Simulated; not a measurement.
**Molecular dynamics, with input and output: SiNH5SF2 (part 1 of 5)**

The run: molecular dynamics of SiNH5SF2. Method and program: RHF/6-31G*.

It belongs to a series of runs on one base structure; here: dynamics from the highest image of the converged band. Figures and captions count atoms from 1; the log counts them from 0 in places.

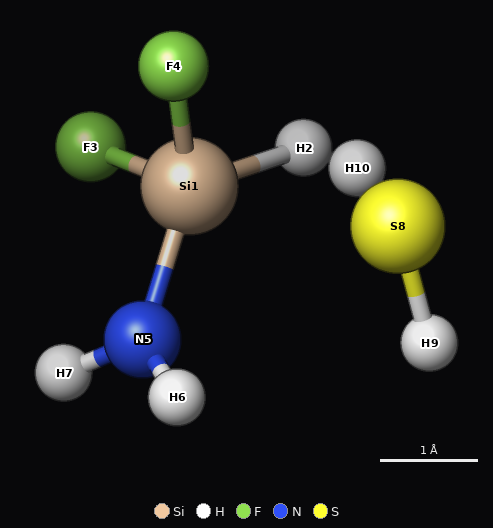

Fig. 1: The starting structure (ball-and-stick view, seen at a tilt; atoms are numbered from 1 in the order of the input). Bond lengths as drawn: F–Si 1.57 to 1.60 Å, H–N 0.99 to 1.00 Å, H–S 1.33 Å, H–Si 1.64 Å and N–Si 1.67 Å.

Input:
```yaml
crystal:
  periodic: [false, false, false]
  atoms:
    - { symbol: Si, position_ang: [-0.288965, -0.10015, -0.037723] }
    - { symbol: H, position_ang: [-0.128964, -0.085518, 1.596819] }
    - { symbol: F, position_ang: [1.290333, -0.338599, -0.061189] }
    - { symbol: F, position_ang: [-0.347934, 1.406315, -0.493357] }
    - { symbol: "N", position_ang: [-0.781136, -1.462807, -0.870197] }
    - { symbol: H, position_ang: [-1.72005, -1.655924, -1.135572] }
    - { symbol: H, position_ang: [-0.097324, -2.054919, -1.293323] }
    - { symbol: S, position_ang: [-2.613841, 0.277736, 0.82634] }
    - { symbol: H, position_ang: [-2.975767, -0.967292, 1.119634] }
    - { symbol: H, position_ang: [-1.032852, 0.084858, 1.567765] }
basis:
  gaussian: { orbitals: "6-31G*" }
hamiltonian:
  xc: hf
md:
  timestep: 0.5
  n_steps: 200
  ensemble: nve
  temperature: 100.0
  initial_velocities: maxwell_boltzmann
  seed: 6543
```

Hardware: 1 thread of Arm Neoverse V1, 24 GiB of memory available, shared host.

Run as:
```bash
dft run input.yaml --threads 1 --pin off --max-ram 2048MiB --backend cpu --events-out ev --progress --plain --runs-dir out
```

What the program printed:
```
Engine: dft, aarch64-unknown-linux-gnu
Functional definition: HF
  exchange = exact_x
  correlation = 0
951 factors; integrals over basis functions are off by at most 6.4e-4 eV
mean field evaluation 1: about -25648.5358 eV, gradient 4.3e1 eV
mean field evaluation 2: about -25648.6261 eV, gradient 4.3e1 eV
mean field evaluation 4: about -25652.3771 eV, gradient 2.8e0 eV
mean field evaluation 8: about -25652.4074 eV, gradient 2.1e-1 eV
mean field -25652.40760882 eV, -942.7085917977 hartree, gradient 2.5e-5 eV, S^2 0.000000; 0 other end points of the search recorded, 0 dependent functions left out
the calculation of the forces begins
reference -25652.40760882 eV, -942.7085917977 hartree; 30, 30 occupied and 63, 63 virtual orbitals, 951 factors
md step     0: t =     0.00 fs  T =   100.0 K  F+E_penalty+E_count = -25652.40760882 eV  E_kin = 0.103408 eV  conserved = -25652.30420082 eV  (35 SCF iters)
these checks for a lower state are left out or cut short: starts, cluster_reference, orbital_swaps, neighbouring_geometries, increment
951 factors; integrals over basis functions are off by at most 6.4e-4 eV
mean field evaluation 16: about -25652.4063 eV, gradient 1.1e-3 eV
mean field -25652.40626233 eV, -942.7085423151 hartree, gradient 1.7e-5 eV, S^2 0.000000; 0 other end points of the search recorded, 0 dependent functions left out
the calculation of the forces begins
reference -25652.40626233 eV, -942.7085423151 hartree; 30, 30 occupied and 63, 63 virtual orbitals, 951 factors
md step     1: t =     0.50 fs  T =    98.7 K  F+E_penalty+E_count = -25652.40626233 eV  E_kin = 0.102070 eV  conserved = -25652.30419269 eV  (26 SCF iters)
[... from here on the SCF iterations and repeated set-up lines of each step are left out, up to the last step ...]
md step     2: t =     1.00 fs  T =    95.0 K  F+E_penalty+E_count = -25652.40237989 eV  E_kin = 0.098214 eV  conserved = -25652.30416630 eV  (26 SCF iters)
md step     3: t =     1.50 fs  T =    89.2 K  F+E_penalty+E_count = -25652.39638610 eV  E_kin = 0.092259 eV  conserved = -25652.30412708 eV  (26 SCF iters)
md step     4: t =     2.00 fs  T =    82.0 K  F+E_penalty+E_count = -25652.38890857 eV  E_kin = 0.084826 eV  conserved = -25652.30408224 eV  (25 SCF iters)
md step     5: t =     2.50 fs  T =    74.1 K  F+E_penalty+E_count = -25652.38066555 eV  E_kin = 0.076627 eV  conserved = -25652.30403855 eV  (26 SCF iters)
md step     6: t =     3.00 fs  T =    66.1 K  F+E_penalty+E_count = -25652.37235870 eV  E_kin = 0.068358 eV  conserved = -25652.30400106 eV  (27 SCF iters)
md step     7: t =     3.50 fs  T =    58.6 K  F+E_penalty+E_count = -25652.36459369 eV  E_kin = 0.060622 eV  conserved = -25652.30397202 eV  (26 SCF iters)
md step     8: t =     4.00 fs  T =    52.1 K  F+E_penalty+E_count = -25652.35784002 eV  E_kin = 0.053888 eV  conserved = -25652.30395233 eV  (26 SCF iters)
md step     9: t =     4.50 fs  T =    46.9 K  F+E_penalty+E_count = -25652.35241883 eV  E_kin = 0.048477 eV  conserved = -25652.30394151 eV  (27 SCF iters)
md step    10: t =     5.00 fs  T =    43.1 K  F+E_penalty+E_count = -25652.34850786 eV  E_kin = 0.044569 eV  conserved = -25652.30393905 eV  (27 SCF iters)
md step    11: t =     5.50 fs  T =    40.8 K  F+E_penalty+E_count = -25652.34614834 eV  E_kin = 0.042203 eV  conserved = -25652.30394491 eV  (27 SCF iters)
md step    12: t =     6.00 fs  T =    39.9 K  F+E_penalty+E_count = -25652.34524983 eV  E_kin = 0.041291 eV  conserved = -25652.30395857 eV  (27 SCF iters)
md step    13: t =     6.50 fs  T =    40.2 K  F+E_penalty+E_count = -25652.34559991 eV  E_kin = 0.041621 eV  conserved = -25652.30397841 eV  (27 SCF iters)
md step    14: t =     7.00 fs  T =    41.5 K  F+E_penalty+E_count = -25652.34688943 eV  E_kin = 0.042888 eV  conserved = -25652.30400193 eV  (28 SCF iters)
md step    15: t =     7.50 fs  T =    43.3 K  F+E_penalty+E_count = -25652.34875789 eV  E_kin = 0.044733 eV  conserved = -25652.30402444 eV  (27 SCF iters)
md step    16: t =     8.00 fs  T =    45.3 K  F+E_penalty+E_count = -25652.35086187 eV  E_kin = 0.046821 eV  conserved = -25652.30404127 eV  (26 SCF iters)
md step    17: t =     8.50 fs  T =    47.3 K  F+E_penalty+E_count = -25652.35294843 eV  E_kin = 0.048900 eV  conserved = -25652.30404846 eV  (26 SCF iters)
md step    18: t =     9.00 fs  T =    49.2 K  F+E_penalty+E_count = -25652.35491471 eV  E_kin = 0.050871 eV  conserved = -25652.30404410 eV  (26 SCF iters)
md step    19: t =     9.50 fs  T =    51.1 K  F+E_penalty+E_count = -25652.35683329 eV  E_kin = 0.052803 eV  conserved = -25652.30402991 eV  (27 SCF iters)
md step    20: t =    10.00 fs  T =    53.1 K  F+E_penalty+E_count = -25652.35893027 eV  E_kin = 0.054921 eV  conserved = -25652.30400945 eV  (27 SCF iters)
md step    21: t =    10.50 fs  T =    55.6 K  F+E_penalty+E_count = -25652.36152787 eV  E_kin = 0.057541 eV  conserved = -25652.30398734 eV  (27 SCF iters)
md step    22: t =    11.00 fs  T =    59.0 K  F+E_penalty+E_count = -25652.36497252 eV  E_kin = 0.061005 eV  conserved = -25652.30396744 eV  (27 SCF iters)
md step    23: t =    11.50 fs  T =    63.5 K  F+E_penalty+E_count = -25652.36957867 eV  E_kin = 0.065628 eV  conserved = -25652.30395092 eV  (27 SCF iters)
md step    24: t =    12.00 fs  T =    69.3 K  F+E_penalty+E_count = -25652.37561117 eV  E_kin = 0.071675 eV  conserved = -25652.30393604 eV  (27 SCF iters)
md step    25: t =    12.50 fs  T =    76.8 K  F+E_penalty+E_count = -25652.38330910 eV  E_kin = 0.079389 eV  conserved = -25652.30391987 eV  (36 SCF iters)
md step    26: t =    13.00 fs  T =    86.1 K  F+E_penalty+E_count = -25652.39293113 eV  E_kin = 0.089031 eV  conserved = -25652.30389965 eV  (28 SCF iters)
md step    27: t =    13.50 fs  T =    97.6 K  F+E_penalty+E_count = -25652.40479612 eV  E_kin = 0.100921 eV  conserved = -25652.30387515 eV  (27 SCF iters)
md step    28: t =    14.00 fs  T =   111.6 K  F+E_penalty+E_count = -25652.41929049 eV  E_kin = 0.115442 eV  conserved = -25652.30384845 eV  (27 SCF iters)
md step    29: t =    14.50 fs  T =   128.6 K  F+E_penalty+E_count = -25652.43683436 eV  E_kin = 0.133010 eV  conserved = -25652.30382462 eV  (27 SCF iters)
md step    30: t =    15.00 fs  T =   148.9 K  F+E_penalty+E_count = -25652.45780688 eV  E_kin = 0.153996 eV  conserved = -25652.30381050 eV  (27 SCF iters)
md step    31: t =    15.50 fs  T =   172.7 K  F+E_penalty+E_count = -25652.48244586 eV  E_kin = 0.178633 eV  conserved = -25652.30381313 eV  (27 SCF iters)
md step    32: t =    16.00 fs  T =   200.1 K  F+E_penalty+E_count = -25652.51074251 eV  E_kin = 0.206903 eV  conserved = -25652.30383928 eV  (27 SCF iters)
md step    33: t =    16.50 fs  T =   230.6 K  F+E_penalty+E_count = -25652.54235460 eV  E_kin = 0.238464 eV  conserved = -25652.30389098 eV  (34 SCF iters)
md step    34: t =    17.00 fs  T =   263.6 K  F+E_penalty+E_count = -25652.57658767 eV  E_kin = 0.272626 eV  conserved = -25652.30396213 eV  (34 SCF iters)
md step    35: t =    17.50 fs  T =   298.3 K  F+E_penalty+E_count = -25652.61250385 eV  E_kin = 0.308469 eV  conserved = -25652.30403503 eV  (33 SCF iters)
md step    36: t =    18.00 fs  T =   333.8 K  F+E_penalty+E_count = -25652.64920548 eV  E_kin = 0.345125 eV  conserved = -25652.30408072 eV  (34 SCF iters)
md step    37: t =    18.50 fs  T =   369.6 K  F+E_penalty+E_count = -25652.68625368 eV  E_kin = 0.382179 eV  conserved = -25652.30407425 eV  (34 SCF iters)
md step    38: t =    19.00 fs  T =   406.1 K  F+E_penalty+E_count = -25652.72399910 eV  E_kin = 0.419981 eV  conserved = -25652.30401787 eV  (34 SCF iters)
md step    39: t =    19.50 fs  T =   444.4 K  F+E_penalty+E_count = -25652.76349090 eV  E_kin = 0.459537 eV  conserved = -25652.30395364 eV  (34 SCF iters)
md step    40: t =    20.00 fs  T =   485.3 K  F+E_penalty+E_count = -25652.80580827 eV  E_kin = 0.501867 eV  conserved = -25652.30394175 eV  (34 SCF iters)
md step    41: t =    20.50 fs  T =   529.1 K  F+E_penalty+E_count = -25652.85116891 eV  E_kin = 0.547159 eV  conserved = -25652.30400948 eV  (34 SCF iters)
md step    42: t =    21.00 fs  T =   574.8 K  F+E_penalty+E_count = -25652.89855309 eV  E_kin = 0.594433 eV  conserved = -25652.30412057 eV  (34 SCF iters)
md step    43: t =    21.50 fs  T =   620.9 K  F+E_penalty+E_count = -25652.94626137 eV  E_kin = 0.642058 eV  conserved = -25652.30420385 eV  (35 SCF iters)
md step    44: t =    22.00 fs  T =   666.1 K  F+E_penalty+E_count = -25652.99299516 eV  E_kin = 0.688785 eV  conserved = -25652.30420973 eV  (35 SCF iters)
md step    45: t =    22.50 fs  T =   710.3 K  F+E_penalty+E_count = -25653.03861983 eV  E_kin = 0.734476 eV  conserved = -25652.30414375 eV  (35 SCF iters)
md step    46: t =    23.00 fs  T =   754.3 K  F+E_penalty+E_count = -25653.08411066 eV  E_kin = 0.780057 eV  conserved = -25652.30405369 eV  (34 SCF iters)
md step    47: t =    23.50 fs  T =   799.6 K  F+E_penalty+E_count = -25653.13083436 eV  E_kin = 0.826838 eV  conserved = -25652.30399664 eV  (34 SCF iters)
md step    48: t =    24.00 fs  T =   846.8 K  F+E_penalty+E_count = -25653.17966667 eV  E_kin = 0.875658 eV  conserved = -25652.30400855 eV  (37 SCF iters)
md step    49: t =    24.50 fs  T =   895.8 K  F+E_penalty+E_count = -25653.23043078 eV  E_kin = 0.926344 eV  conserved = -25652.30408715 eV  (35 SCF iters)
md step    50: t =    25.00 fs  T =   945.5 K  F+E_penalty+E_count = -25653.28194213 eV  E_kin = 0.977753 eV  conserved = -25652.30418875 eV  (35 SCF iters)
md step    51: t =    25.50 fs  T =   994.6 K  F+E_penalty+E_count = -25653.33269321 eV  E_kin = 1.028446 eV  conserved = -25652.30424676 eV  (35 SCF iters)
md step    52: t =    26.00 fs  T =  1042.1 K  F+E_penalty+E_count = -25653.38187227 eV  E_kin = 1.077659 eV  conserved = -25652.30421357 eV  (34 SCF iters)
md step    53: t =    26.50 fs  T =  1088.8 K  F+E_penalty+E_count = -25653.43005525 eV  E_kin = 1.125949 eV  conserved = -25652.30410642 eV  (35 SCF iters)
md step    54: t =    27.00 fs  T =  1136.1 K  F+E_penalty+E_count = -25653.47888374 eV  E_kin = 1.174868 eV  conserved = -25652.30401542 eV  (34 SCF iters)
md step    55: t =    27.50 fs  T =  1185.3 K  F+E_penalty+E_count = -25653.52970891 eV  E_kin = 1.225679 eV  conserved = -25652.30402996 eV  (27 SCF iters)
md step    56: t =    28.00 fs  T =  1236.0 K  F+E_penalty+E_count = -25653.58227611 eV  E_kin = 1.278125 eV  conserved = -25652.30415087 eV  (28 SCF iters)
md step    57: t =    28.50 fs  T =  1286.6 K  F+E_penalty+E_count = -25653.63472132 eV  E_kin = 1.330435 eV  conserved = -25652.30428631 eV  (34 SCF iters)
md step    58: t =    29.00 fs  T =  1335.1 K  F+E_penalty+E_count = -25653.68494056 eV  E_kin = 1.380603 eV  conserved = -25652.30433752 eV  (34 SCF iters)
md step    59: t =    29.50 fs  T =  1380.8 K  F+E_penalty+E_count = -25653.73208667 eV  E_kin = 1.427809 eV  conserved = -25652.30427769 eV  (28 SCF iters)
md step    60: t =    30.00 fs  T =  1424.3 K  F+E_penalty+E_count = -25653.77701491 eV  E_kin = 1.472859 eV  conserved = -25652.30415557 eV  (28 SCF iters)
md step    61: t =    30.50 fs  T =  1467.5 K  F+E_penalty+E_count = -25653.82159424 eV  E_kin = 1.517519 eV  conserved = -25652.30407550 eV  (28 SCF iters)
md step    62: t =    31.00 fs  T =  1511.8 K  F+E_penalty+E_count = -25653.86740195 eV  E_kin = 1.563360 eV  conserved = -25652.30404228 eV  (27 SCF iters)
md step    63: t =    31.50 fs  T =  1557.8 K  F+E_penalty+E_count = -25653.91496036 eV  E_kin = 1.610864 eV  conserved = -25652.30409632 eV  (27 SCF iters)
md step    64: t =    32.00 fs  T =  1604.5 K  F+E_penalty+E_count = -25653.96341619 eV  E_kin = 1.659216 eV  conserved = -25652.30419995 eV  (27 SCF iters)
md step    65: t =    32.50 fs  T =  1650.6 K  F+E_penalty+E_count = -25654.01115120 eV  E_kin = 1.706869 eV  conserved = -25652.30428241 eV  (27 SCF iters)
md step    66: t =    33.00 fs  T =  1694.8 K  F+E_penalty+E_count = -25654.05688087 eV  E_kin = 1.752601 eV  conserved = -25652.30428019 eV  (27 SCF iters)
md step    67: t =    33.50 fs  T =  1737.2 K  F+E_penalty+E_count = -25654.10061388 eV  E_kin = 1.796425 eV  conserved = -25652.30418890 eV  (28 SCF iters)
md step    68: t =    34.00 fs  T =  1779.0 K  F+E_penalty+E_count = -25654.14368436 eV  E_kin = 1.839600 eV  conserved = -25652.30408407 eV  (27 SCF iters)
md step    69: t =    34.50 fs  T =  1821.5 K  F+E_penalty+E_count = -25654.18760702 eV  E_kin = 1.883542 eV  conserved = -25652.30406535 eV  (27 SCF iters)
md step    70: t =    35.00 fs  T =  1864.9 K  F+E_penalty+E_count = -25654.23261443 eV  E_kin = 1.928454 eV  conserved = -25652.30416019 eV  (27 SCF iters)
md step    71: t =    35.50 fs  T =  1907.9 K  F+E_penalty+E_count = -25654.27726039 eV  E_kin = 1.972965 eV  conserved = -25652.30429569 eV  (27 SCF iters)
md step    72: t =    36.00 fs  T =  1948.7 K  F+E_penalty+E_count = -25654.31950029 eV  E_kin = 2.015131 eV  conserved = -25652.30436945 eV  (27 SCF iters)
md step    73: t =    36.50 fs  T =  1986.2 K  F+E_penalty+E_count = -25654.35821079 eV  E_kin = 2.053871 eV  conserved = -25652.30433978 eV  (36 SCF iters)
md step    74: t =    37.00 fs  T =  2020.7 K  F+E_penalty+E_count = -25654.39384261 eV  E_kin = 2.089599 eV  conserved = -25652.30424372 eV  (27 SCF iters)
md step    75: t =    37.50 fs  T =  2053.7 K  F+E_penalty+E_count = -25654.42788431 eV  E_kin = 2.123730 eV  conserved = -25652.30415451 eV  (27 SCF iters)
md step    76: t =    38.00 fs  T =  2086.5 K  F+E_penalty+E_count = -25654.46173468 eV  E_kin = 2.157603 eV  conserved = -25652.30413161 eV  (27 SCF iters)
md step    77: t =    38.50 fs  T =  2119.3 K  F+E_penalty+E_count = -25654.49576073 eV  E_kin = 2.191568 eV  conserved = -25652.30419239 eV  (27 SCF iters)
md step    78: t =    39.00 fs  T =  2151.4 K  F+E_penalty+E_count = -25654.52901993 eV  E_kin = 2.224715 eV  conserved = -25652.30430496 eV  (27 SCF iters)
md step    79: t =    39.50 fs  T =  2181.0 K  F+E_penalty+E_count = -25654.55976237 eV  E_kin = 2.255361 eV  conserved = -25652.30440101 eV  (27 SCF iters)
md step    80: t =    40.00 fs  T =  2206.9 K  F+E_penalty+E_count = -25654.58649272 eV  E_kin = 2.282081 eV  conserved = -25652.30441183 eV  (26 SCF iters)
md step    81: t =    40.50 fs  T =  2228.7 K  F+E_penalty+E_count = -25654.60900203 eV  E_kin = 2.304704 eV  conserved = -25652.30429800 eV  (27 SCF iters)
md step    82: t =    41.00 fs  T =  2247.9 K  F+E_penalty+E_count = -25654.62871844 eV  E_kin = 2.324557 eV  conserved = -25652.30416105 eV  (27 SCF iters)
md step    83: t =    41.50 fs  T =  2266.3 K  F+E_penalty+E_count = -25654.64764973 eV  E_kin = 2.343563 eV  conserved = -25652.30408693 eV  (27 SCF iters)
md step    84: t =    42.00 fs  T =  2284.9 K  F+E_penalty+E_count = -25654.66689588 eV  E_kin = 2.362761 eV  conserved = -25652.30413459 eV  (26 SCF iters)
md step    85: t =    42.50 fs  T =  2303.0 K  F+E_penalty+E_count = -25654.68578292 eV  E_kin = 2.381527 eV  conserved = -25652.30425635 eV  (27 SCF iters)
md step    86: t =    43.00 fs  T =  2319.2 K  F+E_penalty+E_count = -25654.70255223 eV  E_kin = 2.398204 eV  conserved = -25652.30434833 eV  (27 SCF iters)
md step    87: t =    43.50 fs  T =  2332.1 K  F+E_penalty+E_count = -25654.71588786 eV  E_kin = 2.411543 eV  conserved = -25652.30434514 eV  (27 SCF iters)
md step    88: t =    44.00 fs  T =  2341.8 K  F+E_penalty+E_count = -25654.72590873 eV  E_kin = 2.421648 eV  conserved = -25652.30426118 eV  (27 SCF iters)
md step    89: t =    44.50 fs  T =  2349.7 K  F+E_penalty+E_count = -25654.73396896 eV  E_kin = 2.429806 eV  conserved = -25652.30416338 eV  (27 SCF iters)
md step    90: t =    45.00 fs  T =  2357.2 K  F+E_penalty+E_count = -25654.74164191 eV  E_kin = 2.437523 eV  conserved = -25652.30411841 eV  (27 SCF iters)
md step    91: t =    45.50 fs  T =  2364.9 K  F+E_penalty+E_count = -25654.74967327 eV  E_kin = 2.445516 eV  conserved = -25652.30415690 eV  (25 SCF iters)
md step    92: t =    46.00 fs  T =  2372.4 K  F+E_penalty+E_count = -25654.75749093 eV  E_kin = 2.453231 eV  conserved = -25652.30425989 eV  (26 SCF iters)
md step    93: t =    46.50 fs  T =  2378.1 K  F+E_penalty+E_count = -25654.76350131 eV  E_kin = 2.459135 eV  conserved = -25652.30436619 eV  (25 SCF iters)
md step    94: t =    47.00 fs  T =  2380.5 K  F+E_penalty+E_count = -25654.76605382 eV  E_kin = 2.461653 eV  conserved = -25652.30440104 eV  (25 SCF iters)
md step    95: t =    47.50 fs  T =  2379.2 K  F+E_penalty+E_count = -25654.76459992 eV  E_kin = 2.460276 eV  conserved = -25652.30432372 eV  (26 SCF iters)
md step    96: t =    48.00 fs  T =  2375.2 K  F+E_penalty+E_count = -25654.76029021 eV  E_kin = 2.456118 eV  conserved = -25652.30417172 eV  (26 SCF iters)
md step    97: t =    48.50 fs  T =  2370.5 K  F+E_penalty+E_count = -25654.75538730 eV  E_kin = 2.451337 eV  conserved = -25652.30404984 eV  (25 SCF iters)
md step    98: t =    49.00 fs  T =  2367.0 K  F+E_penalty+E_count = -25654.75172502 eV  E_kin = 2.447682 eV  conserved = -25652.30404275 eV  (25 SCF iters)
md step    99: t =    49.50 fs  T =  2364.7 K  F+E_penalty+E_count = -25654.74946713 eV  E_kin = 2.445332 eV  conserved = -25652.30413511 eV  (25 SCF iters)
md step   100: t =    50.00 fs  T =  2362.6 K  F+E_penalty+E_count = -25654.74731400 eV  E_kin = 2.443083 eV  conserved = -25652.30423147 eV  (25 SCF iters)
md step   101: t =    50.50 fs  T =  2359.3 K  F+E_penalty+E_count = -25654.74391733 eV  E_kin = 2.439674 eV  conserved = -25652.30424357 eV  (35 SCF iters)
md step   102: t =    51.00 fs  T =  2354.8 K  F+E_penalty+E_count = -25654.73919368 eV  E_kin = 2.435036 eV  conserved = -25652.30415790 eV  (25 SCF iters)
md step   103: t =    51.50 fs  T =  2350.4 K  F+E_penalty+E_count = -25654.73453982 eV  E_kin = 2.430511 eV  conserved = -25652.30402838 eV  (25 SCF iters)
md step   104: t =    52.00 fs  T =  2348.1 K  F+E_penalty+E_count = -25654.73202486 eV  E_kin = 2.428098 eV  conserved = -25652.30392665 eV  (25 SCF iters)
md step   105: t =    52.50 fs  T =  2349.3 K  F+E_penalty+E_count = -25654.73327218 eV  E_kin = 2.429371 eV  conserved = -25652.30390106 eV  (25 SCF iters)
md step   106: t =    53.00 fs  T =  2354.5 K  F+E_penalty+E_count = -25654.73869417 eV  E_kin = 2.434739 eV  conserved = -25652.30395558 eV  (26 SCF iters)
md step   107: t =    53.50 fs  T =  2362.9 K  F+E_penalty+E_count = -25654.74743028 eV  E_kin = 2.443382 eV  conserved = -25652.30404845 eV  (25 SCF iters)
md step   108: t =    54.00 fs  T =  2373.0 K  F+E_penalty+E_count = -25654.75800958 eV  E_kin = 2.453899 eV  conserved = -25652.30411102 eV  (25 SCF iters)
md step   109: t =    54.50 fs  T =  2384.1 K  F+E_penalty+E_count = -25654.76942157 eV  E_kin = 2.465333 eV  conserved = -25652.30408879 eV  (26 SCF iters)
md step   110: t =    55.00 fs  T =  2396.3 K  F+E_penalty+E_count = -25654.78193782 eV  E_kin = 2.477947 eV  conserved = -25652.30399099 eV  (25 SCF iters)
md step   111: t =    55.50 fs  T =  2410.9 K  F+E_penalty+E_count = -25654.79695982 eV  E_kin = 2.493060 eV  conserved = -25652.30390018 eV  (25 SCF iters)
```

The run behind this (10 atoms in its input) took 7.8 min (wall time) on one thread of Arm Neoverse V1. The machine was shared, so the time is rough. The program was a development build.
